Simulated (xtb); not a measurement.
## Run report: CHFNSi, energy and gradient calculation

The run: energy and gradient calculation of CHFNSi, multiplicity 2, SMILES N#C[SiH]F. Method and program: GFN1-xTB (xtb 6.7.1).

The geometry comes from this level: PBE0-D4/def2-TZVP.

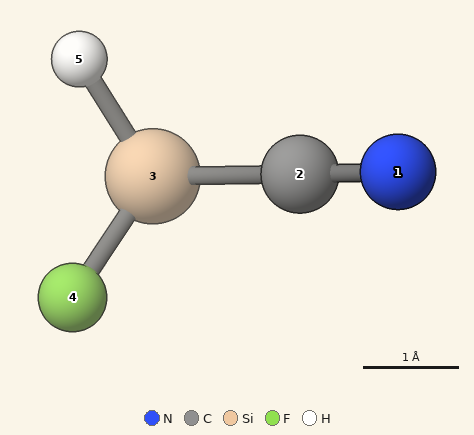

The input geometry (ball-and-stick view, seen at an oblique angle; atoms are numbered from 1 in the order of the input). Bond lengths as drawn: C–N 1.15 Å, C–Si 1.84 Å, F–Si 1.59 Å and H–Si 1.48 Å.

**Input (geom.xyz)**
```
5

N      1.34740000    -1.16400000     1.39130000
C      0.71380000    -0.59000000     0.61620000
Si    -0.14610000     0.29760000    -0.74350000
F     -1.59030000    -0.34710000    -0.91770000
H     -0.27490000     1.73000000    -0.38760000
```

Command:
```bash
xtb geom.xyz --uhf 1 --grad --json --gfn 1 | tee out.txt
```

**The program's output**
```
* xtb version 6.7.1
   ID    Z sym.   atoms
    1    7 N      1
    2    6 C      2
    3   14 Si     3
    4    9 F      4
    5    1 H      5

           -------------------------------------------------
          |                Calculation Setup                |
           -------------------------------------------------

          program call               : xtb geom.xyz --uhf 1 --grad --json --gfn 1
          coordinate file            : geom.xyz
          omp threads                :                     1

           -------------------------------------------------
          |                 G F N 1 - x T B                 |
           -------------------------------------------------

      * Hamiltonian:
        H0-scaling (s, p, d)           1.850000    2.250000    2.000000
        zeta-weighting                 0.000000
      * Dispersion:
        s8                             2.400000
        a1                             0.630000
        a2                             5.000000
        s9                             0.000000
      * Repulsion:
        kExp                           1.500000
        rExp                           1.000000
      * Coulomb:
        alpha                          2.000000
        third order                    atomic
        anisotropic                    false
      * Halogen bond correction:
        rad-scale                      1.300000
        damping                        0.440000

          ...................................................
          :                      SETUP                      :
          :.................................................:
          :  # basis functions                  24          :
          :  # atomic orbitals                  23          :
          :  # shells                           11          :
          :  # electrons                        21          :
          :  # halogen bonds                     0          :
          :  max. iterations                   250          :
          :  Hamiltonian                  GFN1-xTB          :
          :  restarted?                      false          :
          :  GBSA solvation                  false          :
          :  PC potential                    false          :
          :  electronic temp.          300.0000000     K    :
          :  accuracy                    1.0000000          :
          :  -> integral cutoff          0.2500000E+02      :
          :  -> integral neglect         0.1000000E-07      :
          :  -> SCF convergence          0.1000000E-05 Eh   :
          :  -> wf. convergence          0.2000000E-04 e    :
          :  Broyden damping             0.4000000          :
          :  net charge                          0          :
          :  unpaired electrons                  1          :
          ...................................................

 iter      E             dE          RMSdq      gap      omega  full diag
   1    -12.9111432 -0.129111E+02  0.753E+00    2.34       0.0  T
   2    -12.9243266 -0.131835E-01  0.441E+00    1.77       1.0  T
   3    -12.9108159  0.135107E-01  0.243E+00    2.22       1.0  T
   4    -12.9295861 -0.187702E-01  0.243E-01    1.98       1.0  T
   5    -12.9297226 -0.136535E-03  0.890E-02    1.94       1.0  T
   6    -12.9297431 -0.204336E-04  0.239E-02    1.95       1.9  T
   7    -12.9297436 -0.487492E-06  0.208E-03    1.95      21.5  T
   8    -12.9297436 -0.117294E-07  0.345E-04    1.95     129.6  T
   9    -12.9297436 -0.104869E-09  0.127E-04    1.95     351.9  T
  10    -12.9297436 -0.630909E-10  0.143E-06    1.95   31303.3  T

   *** convergence criteria satisfied after 10 iterations ***

         #    Occupation            Energy/Eh            Energy/eV
      -------------------------------------------------------------
         1        2.0000           -0.8602013             -23.4073
       ...           ...                  ...                  ...
         5        2.0000           -0.5701590             -15.5148
         6        2.0000           -0.5593604             -15.2210
         7        2.0000           -0.5234981             -14.2451
         8        2.0000           -0.5026665             -13.6783
         9        2.0000           -0.4995393             -13.5932
        10        2.0000           -0.4663125             -12.6890
        11        1.0000           -0.3481637              -9.4740 (HOMO)
        12                         -0.2764624              -7.5229 (LUMO)
        13                         -0.2672476              -7.2722
        14                         -0.1743034              -4.7430
        15                         -0.1480446              -4.0285
        16                         -0.0661537              -1.8001
       ...                                ...                  ...
        23                          1.2872801              35.0287
      -------------------------------------------------------------
                  HL-Gap            0.0717013 Eh            1.9511 eV
             Fermi-level           -0.3597756 Eh           -9.7900 eV

 SCC (total)                   0 d,  0 h,  0 min,  0.003 sec
 SCC setup                      ...        0 min,  0.000 sec (  1.830%)
 Dispersion                     ...        0 min,  0.000 sec (  0.682%)
 classical contributions        ...        0 min,  0.000 sec (  0.306%)
 integral evaluation            ...        0 min,  0.001 sec ( 24.910%)
 iterations                     ...        0 min,  0.001 sec ( 32.696%)
 molecular gradient             ...        0 min,  0.001 sec ( 36.863%)
 printout                       ...        0 min,  0.000 sec (  2.535%)

         :::::::::::::::::::::::::::::::::::::::::::::::::::::
         ::                     SUMMARY                     ::
         :::::::::::::::::::::::::::::::::::::::::::::::::::::
         :: total energy             -12.801059060793 Eh    ::
         :: gradient norm              0.030518709253 Eh/a0 ::
         :: HOMO-LUMO gap              1.951092893396 eV    ::
         ::.................................................::
         :: SCC energy               -12.929743580258 Eh    ::
         :: -> electrostatic           0.019957335712 Eh    ::
         :: repulsion energy           0.129999861533 Eh    ::
         :: dispersion energy         -0.001315342068 Eh    ::
         :: halogen bond corr.         0.000000000000 Eh    ::
         :: add. restraining           0.000000000000 Eh    ::
         :: total charge               0.000000000000 e     ::
         :::::::::::::::::::::::::::::::::::::::::::::::::::::

           -------------------------------------------------
          |                Property Printout                |
           -------------------------------------------------

    * Orbital Energies and Occupations

         #    Occupation            Energy/Eh            Energy/eV
      -------------------------------------------------------------
         1        2.0000           -0.8602013             -23.4073
         2        2.0000           -0.7470550             -20.3284
         3        2.0000           -0.6281302             -17.0923
         4        2.0000           -0.5716532             -15.5555
         5        2.0000           -0.5701590             -15.5148
         6        2.0000           -0.5593604             -15.2210
         7        2.0000           -0.5234981             -14.2451
         8        2.0000           -0.5026665             -13.6783
         9        2.0000           -0.4995393             -13.5932
        10        2.0000           -0.4663125             -12.6890
        11        1.0000           -0.3481637              -9.4740 (HOMO)
        12                         -0.2764624              -7.5229 (LUMO)
        13                         -0.2672476              -7.2722
        14                         -0.1743034              -4.7430
        15                         -0.1480446              -4.0285
        16                         -0.0661537              -1.8001
        17                         -0.0618962              -1.6843
        18                          0.0290096               0.7894
        19                          0.0929698               2.5298
        20                          0.2765910               7.5264
        21                          0.7352751              20.0079
        22                          1.0950270              29.7972
        23                          1.2872801              35.0287
      -------------------------------------------------------------
                  HL-Gap            0.0717013 Eh            1.9511 eV
             Fermi-level           -0.3597756 Eh           -9.7900 eV

  Mulliken/CM5 charges         n(s)   n(p)   n(d)
     1N    -0.26178 -0.38230   1.679  3.583  0.000
     2C     0.13798  0.29537   1.127  2.735  0.000
     3Si    0.36412  0.22315   1.353  1.602  0.680
     4F    -0.21454 -0.19305   1.768  5.446  0.000
     5H    -0.02577  0.05681   1.026  0.000  0.000

Wiberg/Mayer (AO) data.
largest (>0.10) Wiberg bond orders for each atom

 ---------------------------------------------------------------------------
     #   Z sym  total        # sym  WBO       # sym  WBO       # sym  WBO
 ---------------------------------------------------------------------------
     1   7 N    3.002 --     2 C    2.759     3 Si   0.213
     2   6 C    3.894 --     1 N    2.759     3 Si   1.075
     3  14 Si   3.537 --     4 F    1.315     2 C    1.075     5 H    0.933
                             1 N    0.213
     4   9 F    1.357 --     3 Si   1.315
     5   1 H    1.009 --     3 Si   0.933
 ---------------------------------------------------------------------------

Topologies differ in total number of bonds
Writing topology from bond orders to xtbtopo.mol

 dipole moment from electron density (au)
     X       Y       Z
  -0.2395   0.9091  -0.9393  total (Debye):    3.378

           -------------------------------------------------
          | TOTAL ENERGY              -12.801059060793 Eh   |
          | GRADIENT NORM               0.030518709253 Eh/α |
          | HOMO-LUMO GAP               1.951092893396 eV   |
           -------------------------------------------------

------------------------------------------------------------------------
------------------------------------------------------------------------
 total:
 *  cpu-time:     0 d,  0 h,  0 min,  0.008 sec
 * ratio c/w:     1.000 speedup
 SCF:
 *  cpu-time:     0 d,  0 h,  0 min,  0.004 sec
 * ratio c/w:     1.000 speedup
```

**Standard error**
```
normal termination of xtb
```

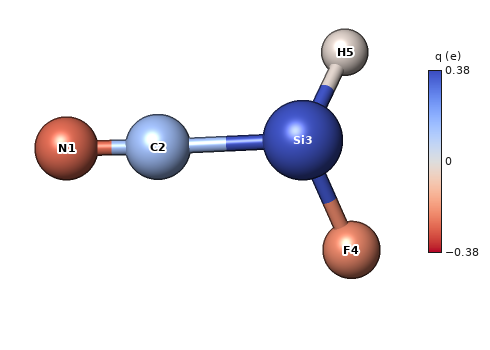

Mulliken charges, as the colour of each atom (ball-and-stick view, seen on its broad side; atoms are numbered from 1 in the order of the input). By element: N −0.26, C +0.14, Si +0.36, F −0.21 and H −0.03 e.

**Key numbers**

- outcome: converged
- electrons treated: 21
- total energy: −12.801059 hartree
- dispersion energy: −0.001315 hartree
- basis functions: 24
- largest force: 1.034 eV/Å
- dipole moment: 3.38 D
- hardware: 1 thread of Intel Xeon (Emerald Rapids), 192 GiB of memory available, shared host
- peak memory: 0.068 GiB
